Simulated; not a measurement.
Run report: Hs³⁺, atomic calculation

System: the Hs³⁺ ion in the configuration [Rn] 5f14 6d4 7s0.75 7d0.25 (open shells shared over both j by 2j + 1).
Method: Dirac Kohn-Sham, BLYP, spin-unpolarised, spherical densities, point nucleus (the in-house radial solver).

### Input file
```
Z 108
configuration [Rn] 5f14 6d4 7s0.75 7d0.25 7p0 6f0
relativity Dirac
functional b88,lyp
spin unpolarised
j_filling average
nucleus point
c 137.035999084
```

Energies in input and log are in hartree, lengths in bohr.

Launched within a batch (the task file carries these settings):
```bash
python <driver script> task.json out
```

### Output
```
1s1/2   1   2.0000       -6414.32362599
2s1/2   1   2.0000       -1281.35774418
2p1/2   1   2.0000       -1239.90536036
2p3/2   1   4.0000        -913.97683337
3s1/2   1   2.0000        -340.20906979
3p1/2   1   2.0000        -321.78000518
3p3/2   1   4.0000        -243.59392092
3d3/2   1   4.0000        -217.14584474
3d5/2   1   6.0000        -203.24794606
4s1/2   1   2.0000         -95.76257108
4p1/2   1   2.0000         -87.17402249
4p3/2   1   4.0000         -65.23245051
4d3/2   1   4.0000         -52.51939985
4d5/2   1   6.0000         -48.86037547
4f5/2   1   6.0000         -32.13510870
4f7/2   1   8.0000         -31.07582192
5s1/2   1   2.0000         -24.63459477
5p1/2   1   2.0000         -20.95041786
5p3/2   1   4.0000         -14.86374477
5d3/2   1   4.0000          -9.68516820
5d5/2   1   6.0000          -8.81168171
5f5/2   1   6.0000          -2.84148178
5f7/2   1   8.0000          -2.67606197
6s1/2   1   2.0000          -5.04518621
6p1/2   1   2.0000          -3.81619520
6p3/2   1   4.0000          -2.67067742
6d3/2   1   1.6000          -1.33228701
6d5/2   1   2.4000          -1.23988823
7s1/2   1   0.7500          -1.25835998
7d3/2   1   0.1000          -0.49792200
7d5/2   1   0.1500          -0.48151622
7p1/2   1   0.0000          -0.96874232
7p3/2   1   0.0000          -0.79646345
6f5/2   1   0.0000          -0.42567119
6f7/2   1   0.0000          -0.42252648
Etot -42964.34134725016
Ekin 60017.3504460573
Encl -117690.87892827291
Eh 15364.568571425716
Exc -655.3814364602672
err 1.008176096277522e-08
it 15
```

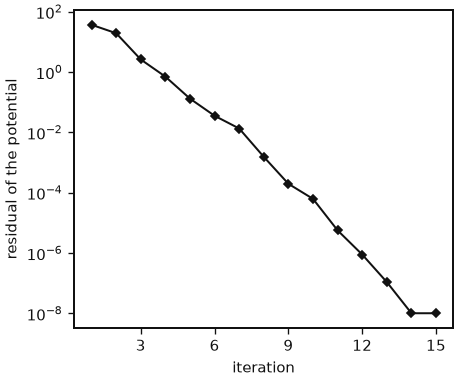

*Convergence: residual of the potential against the iteration.*

The residual falls almost steadily, with no more than small rises or pauses. It goes from 37 to 1.0×10⁻⁸ in 15 steps.

### Orbitals

```tsv
orbital	occupation	energy (eV)	⟨r⟩ (bohr)	outer maximum (bohr)
1s	2	−174542.6	0.01044	0.00574
2s	2	−34867.5	0.04296	0.0369
2p1/2	2	−33739.5	0.03382	0.0248
2p3/2	4	−24870.6	0.04655	0.0361
3s	2	−9257.6	0.1134	0.106
3p1/2	2	−8756.1	0.1055	0.0970
3p3/2	4	−6628.5	0.1282	0.119
3d3/2	4	−5908.8	0.1095	0.0903
3d5/2	6	−5530.7	0.1158	0.0958
4s	2	−2605.8	0.2439	0.235
4p1/2	2	−2372.1	0.2403	0.230
4p3/2	4	−1775.1	0.2823	0.271
4d3/2	4	−1429.1	0.2742	0.257
4d5/2	6	−1329.6	0.2856	0.267
4f5/2	6	−874.441	0.2655	0.220
4f7/2	8	−845.616	0.2709	0.224
5s	2	−670.341	0.4866	0.471
5p1/2	2	−570.090	0.4977	0.478
5p3/2	4	−404.463	0.5824	0.556
5d3/2	4	−263.547	0.6225	0.579
5d5/2	6	−239.778	0.6491	0.601
6s	2	−137.287	1.023	0.952
6p1/2	2	−103.844	1.107	1.01
5f5/2	6	−77.321	0.7917	0.665
5f7/2	8	−72.819	0.8119	0.678
6p3/2	4	−72.673	1.343	1.21
6d3/2	1.6	−36.253	1.753	1.49
7s	0.75	−34.242	2.373	2.16
6d5/2	2.4	−33.739	1.850	1.57
7p1/2	0	−26.361	2.724	2.46
7p3/2	0	−21.673	3.222	2.96
7d3/2	0.1	−13.549	4.380	4.06
7d5/2	0.15	−13.103	4.528	4.22
6f5/2	0	−11.583	3.953	3.39
6f7/2	0	−11.498	4.002	3.44
```

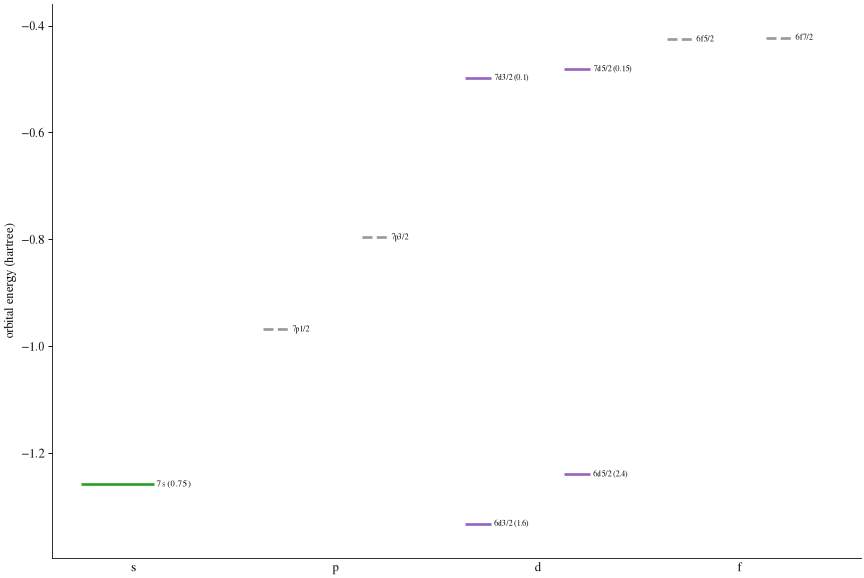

*The outer levels are drawn (occupations in brackets, the lower j at the left of each column, empty levels dashed).*

The highest occupied level is 7d5/2 at −0.482 hartree. From the top down the occupied levels run 7d5/2 (−0.482 hartree), 7d3/2 (−0.498 hartree), 6d5/2 (−1.24 hartree), 7s (−1.26 hartree), 6d3/2 (−1.33 hartree). The lowest empty level drawn is 7p1/2 at −0.969 hartree, below the highest occupied one, so this filling isn't the aufbau one. Spin-orbit splittings: 6f 0.00314 hartree, 7d 0.0164 hartree, 7p 0.172 hartree, 6d 0.0924 hartree. The order isn't aufbau: the empty 7p1/2 and 7p3/2 levels lie under the highest occupied one.

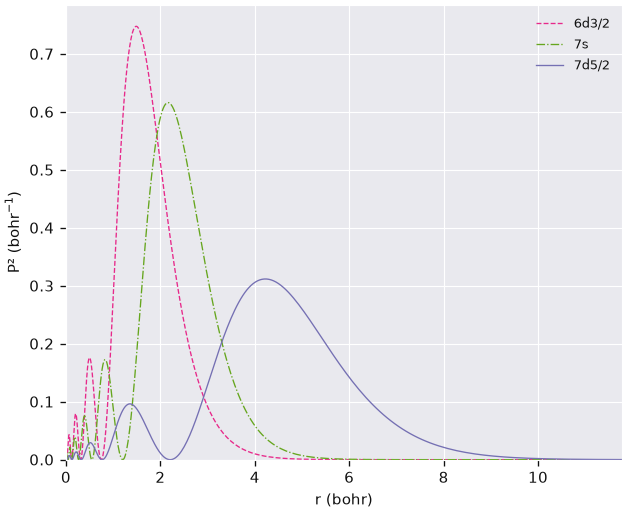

*The radial probability densities P² (large components) of 6d3/2, 7s and 7d5/2.*

6d3/2: outer maximum at 1.49 bohr, ⟨r⟩ = 1.75 bohr, 3 nodes, eigenvalue −36.3 eV; 7s: outer maximum at 2.16 bohr, ⟨r⟩ = 2.37 bohr, 6 nodes, eigenvalue −34.2 eV; 7d5/2: outer maximum at 4.22 bohr, ⟨r⟩ = 4.53 bohr, 4 nodes, eigenvalue −13.1 eV. The innermost lobes are too small to be seen at this scale.

### Results in brief

| quantity | value |
| --- | --- |
| outcome | converged |
| total energy | −42964.3413 hartree |
| kinetic energy | 60017.3504 hartree |
| electron–nucleus energy | −117690.8789 hartree |
| Hartree energy | 15364.5686 hartree |
| exchange–correlation energy | −655.381436 hartree |
| radius at density 0.001 e/bohr³ | 3.92 bohr |
| SCF iterations | 15 |
| hardware | 1 thread of Arm Neoverse V2, 23 GiB of memory available, shared host |

The run behind this took 0.27 s of wall time on one thread of Arm Neoverse V2. The machine was shared with other jobs, which can slow a run.
